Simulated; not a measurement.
# GaP (oS8 Cmcm): the structure under pressure

Aim: for GaP (oS8 Cmcm), follow the structure under pressure.

Method: DFT LDA, scalar-relativistic, plane waves, PAW.

**1. The structure to begin with**

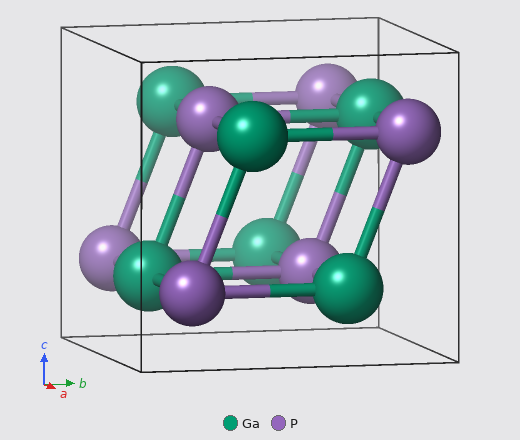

Start, viewed slightly off an axis; gallium teal, phosphorus purple. The cell drawn here is the conventional one.

Coordinates:

```cif
data_structure
_symmetry_space_group_name_H-M 'P 1'
_symmetry_Int_Tables_number 1
_cell_length_a 3.4129
_cell_length_b 3.4129
_cell_length_c 4.7000
_cell_angle_alpha 90.000
_cell_angle_beta 90.000
_cell_angle_gamma 92.968
_cell_volume 54.67
loop_
_atom_site_label
_atom_site_type_symbol
_atom_site_fract_x
_atom_site_fract_y
_atom_site_fract_z
_atom_site_occupancy
Ga1 Ga 0.35000 0.65000 0.25000 1
Ga2 Ga 0.65000 0.35000 0.75000 1
P1 P 0.84000 0.16000 0.25000 1
P2 P 0.16000 0.84000 0.75000 1
```

**2. Cell and atoms relaxed at 30.7 GPa**

input.yaml

```yaml
crystal:
  lattice:
    - [2.35, -2.475, 0.0]
    - [2.35, 2.475, 0.0]
    - [0.0, 0.0, 4.7]
  atoms:
    - { symbol: Ga, position: [0.35, 0.65, 0.25] }
    - { symbol: Ga, position: [0.65, 0.35, 0.75] }
    - { symbol: P, position: [0.84, 0.16, 0.25] }
    - { symbol: P, position: [0.16, 0.84, 0.75] }
scf:
  occupations: { method: gaussian, width: 0.1 }
output:
  forces: true
  stress: true
  eigenvalues: true
  write_density: true
  write_potential: true
  elf: true
  volumetric_format: npy
hamiltonian:
  xc: lda
basis:
  ecutwfc: 500
kpoints:
  mp_grid: { grid: [14, 14, 12] }
relax:
  f_tol: 0.005
  max_steps: 60
  cell: { stress_tol: 0.05, p_target: 30.7 }
```

Started as:

```bash
$ dft run input.yaml --threads 4 --pin off --max-ram 10240MiB --backend cpu --events-out ev --progress --plain --runs-dir out
```

The program printed:

```text
Warning: RAYON_NUM_THREADS=4 ignored (pool sized by the plan → 4); use --threads N
Engine: dft, x86_64-unknown-linux-gnu
Pseudopotentials: kind: paw
Pseudopotential: Ga, paw, valence charge 13, recommended cutoff 420 eV (normal), Ga.paw
Pseudopotential: P, paw, valence charge 5, recommended cutoff 420 eV (normal), P.paw
Functional definition: SPW92
  exchange = slater_x
  correlation = pw_c
Crystal: 4 atoms, lattice volume = 54.673 Å³
Basis set: ecut = 500 eV, 1401 PW (Γ)
Bands: 22, of which v1, the nominal top of the filled ones, is band 18 counted from 1 (17 counted from 0)
Symmetry: 8 space group operations
Space group: Cmcm (ITA 63), of the structure as read, at distance tolerance 3.8e-5 Å
k-points: 399 of 2352
Non-local potential: Ga, projectors of the file, l = 0: 2, l = 1: 2, l = 2: 3, l = 3: 1
Non-local potential: P, projectors of the file, l = 0: 2, l = 1: 2, l = 2: 2
PAW form: soft (Blöchl's): semilocal exchange-correlation on the pseudo side does not see the compensation charge
PAW frozen core: Ga, regenerated for the run's functional, and the local potential with it (the file was generated under x = pbe(κ = 0.804, μ = 0.2195149727645171), c = pbe(β = 0.06672455060314922))
PAW frozen core: P, regenerated for the run's functional, and the local potential with it (the file was generated under x = pbe(κ = 0.804, μ = 0.2195149727645171), c = pbe(β = 0.06672455060314922))
PAW one-centre angular grid: Ga, 590 points (default); XC on 64 Gauss nodes
PAW one-centre angular grid: P, 110 points (default); XC on 64 Gauss nodes
Initial density: superposition of atomic densities (neutral atoms: chi_scale 0, normalization atom), corrected by the library's trained network
Initial wavefunctions: pseudopotential atomic-orbital guess
Functional: x = slater, c = lda
SCF iter   1: F=—  HF=-8865.489238 eV  |F-HF|=—  |Δ(HF+E_count)|=         —  Δρ=8.67e-3  dr2=2.57e-2  ethr=1.77e-3  ⟨swp⟩=5.5  Hψ=39869  notcnv=0
preconditioner: auto → Kerker (q_TF=auto, 2.545 Å⁻¹)  [metal: Δε(μ)=0.006 eV  Ē_g=14.294 eV  σ=0.100 eV  W_gap=0.04  n_scr=16 (ndim 8)  ℏωp=30.1 eV  f_vac=0.000  D(μ)=1.29/eV (n_scr^D=6)]
SCF iter   2: F=—  HF=-8865.482925 eV  |F-HF|=—  |Δ(HF+E_count)|=   6.31e-3  Δρ=4.35e-3  dr2=9.32e-3  ethr=7.13e-5  ⟨swp⟩=2.0  Hψ=16759  notcnv=0
SCF iter   3: F=—  HF=-8865.480522 eV  |F-HF|=—  |Δ(HF+E_count)|=   2.40e-3  Δρ=1.47e-3  dr2=5.31e-4  ethr=2.59e-5  ⟨swp⟩=2.7  Hψ=15612  notcnv=0
SCF iter   4: F=—  HF=-8865.479764 eV  |F-HF|=—  |Δ(HF+E_count)|=   7.58e-4  Δρ=3.99e-4  dr2=6.51e-5  ethr=1.47e-6  ⟨swp⟩=2.2  Hψ=14158  notcnv=0
SCF iter   5: F=—  HF=-8865.479736 eV  |F-HF|=—  |Δ(HF+E_count)|=   2.85e-5  Δρ=5.97e-5  dr2=1.09e-6  ethr=1.81e-7  ⟨swp⟩=2.0  Hψ=15394  notcnv=0
SCF iter   6: F=-8865.479736 eV  HF=-8865.479736 eV  |F-HF|=7.56e-8  |Δ(HF+E_count)|=   3.48e-7  Δρ=1.38e-5  dr2=9.32e-8  ethr=2.78e-10  ⟨swp⟩=10.2  Hψ=79615  notcnv=0
SCF 1 converged in 6 iterations: F = -8865.479736 eV  dr2 = 9.32e-8
relax step   1: F+E_penalty+E_count = -8865.47973594 eV  Δ(F+E_penalty+E_count) = +0.000e0 eV  max|allowed force component| = 2.261e-1 eV/Å  Δτ_max = 0.0000 Å  P = +19.330 GPa  Ω = 54.673 Å³  (6 SCF iters, dr2 threshold 1.00e-7 eV, accepted)
Crystal: 4 atoms, lattice volume = 51.166 Å³
Basis set: ecut = 500 eV, 1301 PW (Γ)
Initial density: handed on by an earlier stage of this run
Initial wavefunctions: those handed on with the density
iter 1 solved again at ethr=1.86e-5 eV; its pass at ethr=3.10e-3 eV (dr2=6.70e-3 eV) is discarded
SCF iter   1: F=—  HF=-8864.959013 eV  |F-HF|=—  |Δ(HF+E_count)|=         —  Δρ=3.90e-3  dr2=7.09e-3  ethr=1.86e-5  ⟨swp⟩=2.0  Hψ=56234  notcnv=0
preconditioner: auto → Kerker (q_TF=auto, 2.573 Å⁻¹)  [metal: Δε(μ)=0.010 eV  Ē_g=14.550 eV  σ=0.100 eV  W_gap=0.05  n_scr=14 (ndim 8)  ℏωp=31.1 eV  f_vac=0.000  D(μ)=1.18/eV (n_scr^D=6)]
SCF iter   2: F=—  HF=-8864.956861 eV  |F-HF|=—  |Δ(HF+E_count)|=   2.15e-3  Δρ=2.32e-3  dr2=2.52e-3  ethr=1.86e-5  ⟨swp⟩=1.0  Hψ=8778  notcnv=0
SCF iter   3: F=—  HF=-8864.955993 eV  |F-HF|=—  |Δ(HF+E_count)|=   8.67e-4  Δρ=2.98e-4  dr2=3.11e-5  ethr=7.00e-6  ⟨swp⟩=3.0  Hψ=16095  notcnv=0
SCF iter   4: F=—  HF=-8864.955980 eV  |F-HF|=—  |Δ(HF+E_count)|=   1.29e-5  Δρ=2.68e-4  dr2=2.18e-5  ethr=8.64e-8  ⟨swp⟩=2.0  Hψ=15962  notcnv=0
SCF iter   5: F=—  HF=-8864.955975 eV  |F-HF|=—  |Δ(HF+E_count)|=   5.12e-6  Δρ=7.65e-5  dr2=2.61e-6  ethr=6.05e-8  ⟨swp⟩=2.4  Hψ=15356  notcnv=0
SCF iter   6: F=-8864.955974 eV  HF=-8864.955975 eV  |F-HF|=2.30e-7  |Δ(HF+E_count)|=   7.81e-7  Δρ=2.58e-5  dr2=3.66e-7  ethr=1.11e-9  ⟨swp⟩=10.5  Hψ=76441  notcnv=0
SCF 2 converged in 6 iterations: F = -8864.955974 eV  dr2 = 3.66e-7
  Residual-converged pass: ⟨swp⟩=1.0  Hψ=10381  notcnv=0  max |occ|·‖R‖ = 7.1e-9 eV (tolerance 1.0e-8 eV)  dr2=3.66e-7  dr2_onsite=1.05e-7  max |Δocc| = 8.9e-10
relax step   2: F+E_penalty+E_count = -8864.95597434 eV  Δ(F+E_penalty+E_count) = +5.238e-1 eV  max|allowed force component| = 1.403e-1 eV/Å  Δτ_max = 0.0108 Å  P = +32.473 GPa  Ω = 51.166 Å³  energy of the carried Pulay correction = +3.556e-4 eV  (6 SCF iters, dr2 threshold 4.00e-7 eV, accepted)
Crystal: 4 atoms, lattice volume = 51.484 Å³
Basis set: ecut = 500 eV, 1309 PW (Γ)
iter 1 solved again at ethr=1.14e-6 eV; its pass at ethr=3.10e-3 eV (dr2=4.09e-4 eV) is discarded
SCF iter   1: F=—  HF=-8865.024038 eV  |F-HF|=—  |Δ(HF+E_count)|=         —  Δρ=1.16e-3  dr2=3.95e-4  ethr=1.14e-6  ⟨swp⟩=2.8  Hψ=54834  notcnv=0
preconditioner: auto → Kerker (q_TF=auto, 2.570 Å⁻¹)  [metal: Δε(μ)=0.013 eV  Ē_g=14.570 eV  σ=0.100 eV  W_gap=0.08  n_scr=14 (ndim 8)  ℏωp=31.1 eV  f_vac=0.000  D(μ)=1.17/eV (n_scr^D=6)]
SCF iter   2: F=—  HF=-8865.023944 eV  |F-HF|=—  |Δ(HF+E_count)|=   9.42e-5  Δρ=6.61e-4  dr2=1.43e-4  ethr=1.10e-6  ⟨swp⟩=1.0  Hψ=8778  notcnv=0
SCF iter   3: F=—  HF=-8865.023897 eV  |F-HF|=—  |Δ(HF+E_count)|=   4.74e-5  Δρ=7.77e-5  dr2=2.18e-6  ethr=3.98e-7  ⟨swp⟩=2.9  Hψ=16509  notcnv=0
SCF iter   4: F=—  HF=-8865.023894 eV  |F-HF|=—  |Δ(HF+E_count)|=   2.31e-6  Δρ=5.47e-5  dr2=7.16e-7  ethr=1.11e-9  ⟨swp⟩=12.7  Hψ=95729  notcnv=0
SCF iter   5: F=-8865.023894 eV  HF=-8865.023894 eV  |F-HF|=3.18e-8  |Δ(HF+E_count)|=   1.62e-7  Δρ=1.30e-5  dr2=6.23e-8  ethr=1.11e-9  ⟨swp⟩=9.9  Hψ=72177  notcnv=0
SCF 3 converged in 5 iterations: F = -8865.023894 eV  dr2 = 6.23e-8
  Residual-converged pass: ⟨swp⟩=1.0  Hψ=10389  notcnv=0  max |occ|·‖R‖ = 7.1e-9 eV (tolerance 1.0e-8 eV)  dr2=6.23e-8  dr2_onsite=9.00e-9  max |Δocc| = 4.8e-10
relax step   3: F+E_penalty+E_count = -8865.02389402 eV  Δ(F+E_penalty+E_count) = -6.792e-2 eV  max|allowed force component| = 9.270e-2 eV/Å  Δτ_max = 0.0094 Å  P = +31.123 GPa  Ω = 51.484 Å³  energy of the carried Pulay correction = +3.225e-4 eV  (5 SCF iters, dr2 threshold 4.00e-7 eV, accepted)
[... 10 lines left out ...]
relax step   4: F+E_penalty+E_count = -8865.06750431 eV  Δ(F+E_penalty+E_count) = -4.361e-2 eV  max|allowed force component| = 5.958e-2 eV/Å  Δτ_max = 0.0175 Å  P = +30.483 GPa  Ω = 51.690 Å³  energy of the carried Pulay correction = +3.010e-4 eV  (5 SCF iters, dr2 threshold 4.00e-7 eV, accepted)
[... 10 lines left out ...]
relax step   5: F+E_penalty+E_count = -8865.08666747 eV  Δ(F+E_penalty+E_count) = -1.916e-2 eV  max|allowed force component| = 1.488e-2 eV/Å  Δτ_max = 0.0243 Å  P = +30.620 GPa  Ω = 51.779 Å³  energy of the carried Pulay correction = +2.919e-4 eV  (5 SCF iters, dr2 threshold 4.00e-7 eV, accepted)
[... 10 lines left out ...]
relax step   6: F+E_penalty+E_count = -8865.09581990 eV  Δ(F+E_penalty+E_count) = -9.152e-3 eV  max|allowed force component| = 2.904e-3 eV/Å  Δτ_max = 0.0118 Å  P = +30.689 GPa  Ω = 51.825 Å³  energy of the carried Pulay correction = +2.870e-4 eV  (5 SCF iters, dr2 threshold 2.76e-7 eV, accepted)
[... 9 lines left out ...]
relax step   7: F+E_penalty+E_count = -8865.09352305 eV  Δ(F+E_penalty+E_count) = +2.297e-3 eV  max|allowed force component| = 1.116e-4 eV/Å  Δτ_max = 0.0019 Å  P = +30.701 GPa  Ω = 51.813 Å³  energy of the carried Pulay correction = +2.883e-4 eV  (5 SCF iters, dr2 threshold 1.40e-8 eV, accepted)
Initial wavefunctions: pseudopotential atomic-orbital guess (no wavefunctions were taken with the density)
iter 1 solved again at ethr=1.29e-8 eV; its pass at ethr=3.10e-3 eV (dr2=4.65e-6 eV) is discarded
SCF iter   1: F=—  HF=-8865.093264 eV  |F-HF|=—  |Δ(HF+E_count)|=         —  Δρ=3.16e-5  dr2=6.45e-8  ethr=1.29e-8  ⟨swp⟩=3.3  Hψ=66684  notcnv=0
SCF iter   2: F=—  HF=-8865.093264 eV  |F-HF|=—  |Δ(HF+E_count)|=   5.27e-7  Δρ=1.91e-5  dr2=3.86e-8  ethr=1.79e-10  ⟨swp⟩=2.0  Hψ=13717  notcnv=0
SCF iter   3: F=—  HF=-8865.093264 eV  |F-HF|=—  |Δ(HF+E_count)|=   2.94e-8  Δρ=3.08e-6  dr2=6.18e-10  ethr=1.07e-10  ⟨swp⟩=2.1  Hψ=13442  notcnv=0
SCF iter   4: F=—  HF=-8865.093264 eV  |F-HF|=—  |Δ(HF+E_count)|=   4.02e-9  Δρ=8.03e-7  dr2=1.66e-10  ethr=1.72e-12  ⟨swp⟩=2.0  Hψ=16025  notcnv=0
SCF iter   5: F=-8865.093264 eV  HF=-8865.093264 eV  |F-HF|=5.46e-12  |Δ(HF+E_count)|=  3.47e-10  Δρ=2.12e-7  dr2=8.91e-12  ethr=1.00e-12  ⟨swp⟩=4.6  Hψ=47733  notcnv=0
SCF 8 converged in 5 iterations: F = -8865.093264 eV  dr2 = 8.91e-12
relax step   8: F+E_penalty+E_count = -8865.09326369 eV  Δ(F+E_penalty+E_count) = +2.594e-4 eV  max|allowed force component| = 1.136e-4 eV/Å  Δτ_max = 0.0000 Å  P = +30.700 GPa  Ω = 51.813 Å³  stress off target by 7.03e-3 GPa  SCF on the basis re-selected at this cell (its energy is not comparable with the rows above)  (5 SCF iters)
basis re-selected at this cell: Δ(F+E_penalty+E_count) = +2.594e-4 eV, ΔP = -0.001 GPa vs the last step (what re-selecting the basis moved, of the pressure what is left beyond the Pulay correction that the steps carried, after the strain that the cell walked since its last selection, with what the two solves' SCF thresholds leave and, on support functions, any second-order correction that the steps lacked; it is no measure of the basis error at this ecutwfc). This SCF's stress stands 7.03e-3 GPa from its target on what of the cell is left free (relax.cell.stress_tol is 5.00e-2 GPa) and its largest allowed force component is 1.14e-4 eV/Å (relax.f_tol is 5.00e-3 eV/Å): within both
SCF converged after 5 iterations
Free energy (F): -8865.093264 eV
Harris-Foulkes:  -8865.093264 eV  (|F-HF|=5.46e-12)
Internal energy: -8865.087851 eV  (E = F + TS)
E sigma→0 (E₀):  -8865.090557 eV
Entropy (-TS):   -0.005413 eV (-1.353 meV/atom)
Fermi energy:    13.936524 eV
--- Per-component energies (eV) ---
  E_band       = 88.279140
  E_kinetic    = 391.506548
  E_local      = -3572.900085  (includes V_loc(G=0)·N_el)
  E_nonlocal   = 925.394579
  E_hartree    = 1718.320708
  E_xc         = -269.840344
  E_vxc        = -251.572864  (∫ρ·V_xc dr)
  E_paw        = -4904.034405  (= ΣΔE_a)
  E_vpaw       = -840.790544  (= ΣTr[D̂ρ^β])
  E_aug_tail   = -0.000071  (compensation charges beyond the density's cutoff)
  E_ewald      = -3157.226444
  E_core_change = 3.691663  (= ΣΔE_core)
  E_smearing   = -0.005413  (= −TS)
  E_closure    = -0.000000  (closes the sum)
  Σ components = -8865.093264   (vs F -8865.093264, Δ=0.00e0)
--- Forces (eV/Å), atoms counted from 1 ---
  atom   1  Ga    -0.00000000    -0.00011365     0.00000000
  atom   2  Ga     0.00000000     0.00011365    -0.00000000
  atom   3  P     -0.00000000     0.00009027     0.00000000
  atom   4  P      0.00000000    -0.00009027    -0.00000000
  max |Σ_I F_I| component: 0.00e0 eV/Å
--- Stress (GPa, compression-positive) ---
       30.692974       0.000000      -0.000000
        0.000000      30.706933      -0.000000
       -0.000000      -0.000000      30.699440
  P = ⅓ Tr σ = 30.6998 GPa (306.998 kbar)
--- Band table (eV; the first three rows and the last of 399) ---
  k-point 0: bands = ["-2.2317", "-1.9714", "-1.6510", "-1.6177", "-1.6084", "-1.5511", "-1.5391", "-1.4982", "-1.4715", "-1.4405", "-1.3983", "4.2571", "5.9113", "9.7379", "9.9321", "10.1180", "11.9742", "14.5313", "15.2506", "17.0792", "17.5199", "18.5205"]
  k-point 1: bands = ["-2.1863", "-1.9697", "-1.6446", "-1.6198", "-1.6111", "-1.5570", "-1.5370", "-1.5018", "-1.4673", "-1.4362", "-1.3953", "3.7188", "6.4951", "9.7772", "10.0096", "10.1529", "11.9587", "14.2191", "14.9899", "17.3944", "17.4191", "18.8346"]
  k-point 2: bands = ["-2.0591", "-1.9638", "-1.6276", "-1.6177", "-1.6175", "-1.5713", "-1.5302", "-1.5078", "-1.4566", "-1.4266", "-1.3905", "2.8188", "7.5049", "9.8920", "10.2559", "10.2643", "11.9066", "13.5724", "14.4126", "17.1187", "18.0970", "19.0570"]
  k-point 398: bands = ["-1.9435", "-1.9435", "-1.6858", "-1.6858", "-1.5150", "-1.5150", "-1.4389", "-1.4389", "-1.3976", "-1.3976", "4.0642", "4.0642", "6.3085", "6.3085", "7.2569", "7.2569", "7.4737", "7.4737", "17.3273", "17.3273", "20.1715", "20.1715"]
--- Relaxed structure (7 steps of the walk, 7 accepted, 1 SCFs on fresh bases) ---
  F+E_penalty+E_count = -8865.09326369 eV   max|allowed force component| = 1.136e-4 eV/Å   (the final SCF, on the basis selected at the relaxed cell)
  cell:  # Å, volume = 51.8129 Å³
    - [2.344607626946136, -2.4491103724192342, 8.063199584123368e-33]
    - [2.344607626946136, 2.4491103724192342, -9.017184179350048e-33]
    - [-9.539845952266791e-34, -1.6217738118853547e-32, 4.511589768854682]
  atoms:
    - { symbol: Ga, position: [0.33944762568176684, 0.6605523743182331, 0.25] }
    - { symbol: Ga, position: [0.6605523743182331, 0.33944762568176684, 0.7500000000000001] }
    - { symbol: P, position: [0.831201944311089, 0.1687980556889111, 0.25] }
    - { symbol: P, position: [0.1687980556889111, 0.831201944311089, 0.7500000000000001] }
```

Wall time 83 s (4 threads of Intel Xeon Platinum 8259CL at 2.50GHz (Skylake/Cascade Lake), shared host); peak memory 0.83 GiB.

The steps of the relaxation:

| step | E - E(step 1) (eV/cell) | largest force component (eV/Å) | pressure (GPa) | volume (Å³) |
| --- | --- | --- | --- | --- |
| 1 | 0.0000 | 0.2261 | 19.33 | 54.67 |
| 2 | 0.5238 | 0.1403 | 32.47 | 51.17 |
| 3 | 0.4558 | 0.0927 | 31.12 | 51.48 |
| 4 | 0.4122 | 0.0596 | 30.48 | 51.69 |
| 5 | 0.3931 | 0.0149 | 30.62 | 51.78 |
| 6 | 0.3839 | 0.0029 | 30.69 | 51.82 |
| 7 | 0.3862 | 0.0001 | 30.70 | 51.81 |
| 8 | 0.3865 | 0.0001 | 30.70 | 51.81 |

Step 1 is the start. Step 8 repeats the geometry before it on a plane-wave basis chosen anew for that cell, so its energy need not be comparable with the rows above.

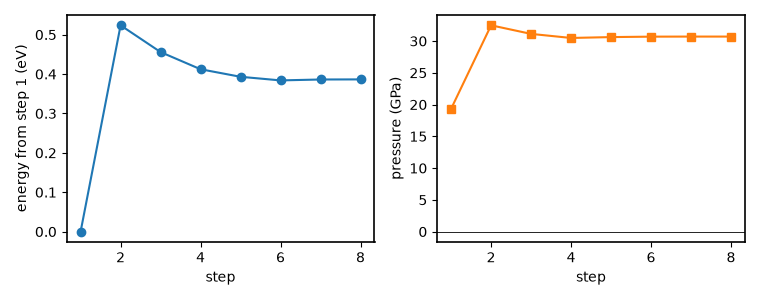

Energy and pressure along the relaxation.

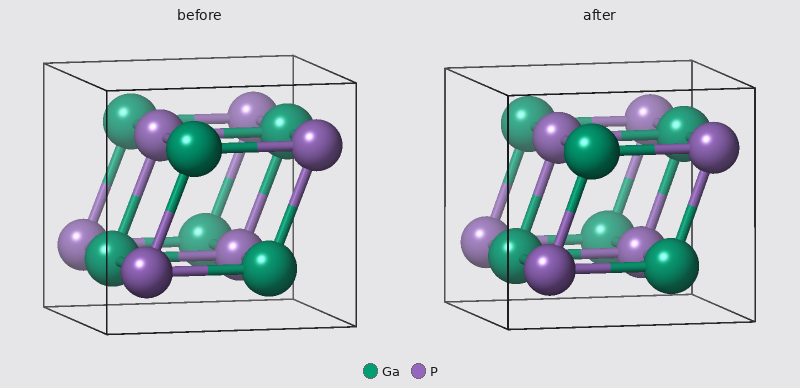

Before and after, at one scale.

Lengths and angles in the start's conventional setting:

«Before» is this run's own start.

|  | before | after | change |
| --- | --- | --- | --- |
| a (Å) | 4.700 | 4.689 | -0.2 % |
| b (Å) | 4.950 | 4.898 | -1.0 % |
| c (Å) | 4.700 | 4.512 | -4.0 % |
| volume (Å³/atom) | 13.67 | 12.95 | -5.2 % |
| shortest distance (Å) | 2.351 | 2.345 | -0.2 % |
| space group (0.01 Å) | Cmcm | Cmcm | same |

Forces and stress were held to the start's 8 operations: a distortion of lower symmetry was not tested.

The maps below are laid out on this run's own conventional cell (a, b, c = 4.689, 4.898, 4.512 Å).

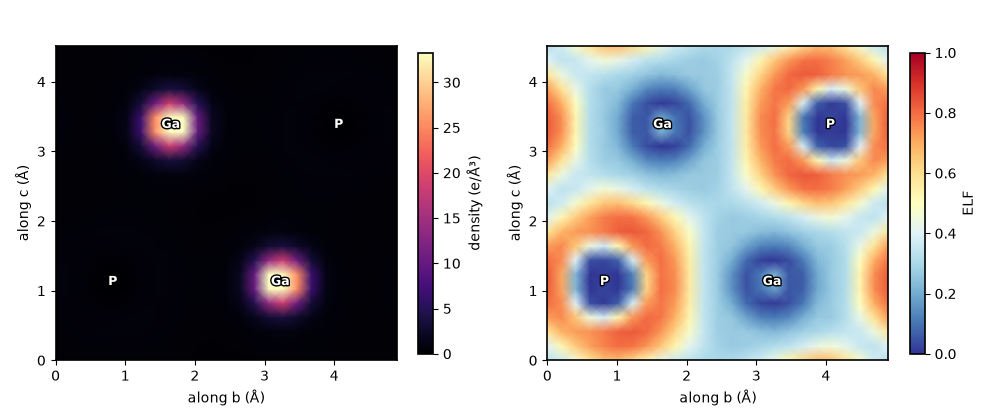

Density (left) and ELF (right) in a lattice plane of the grid's cell (edges 4.90 and 4.51 Å, at 0.000 of the third edge), which holds Ga and P. Only atoms in the plane are labelled; the density scale stops at 33.29 e/Å³. Both are smooth fields of the valence electrons: close to the nuclei they are not physical.

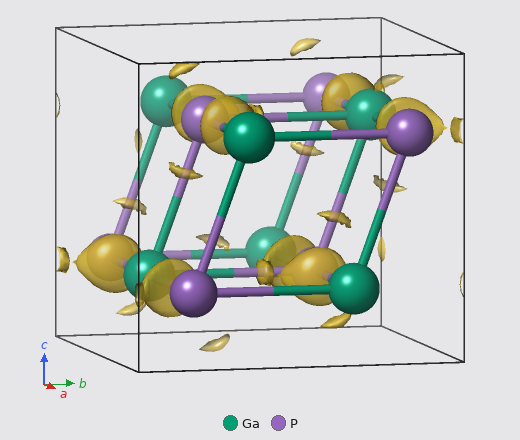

Surface of ELF = 0.82, drawn in one cell.

The highest ELF values outside the cores: 0.88 on the P–Ga line, 0.8 Å from P.

[end of part 1 of 3]
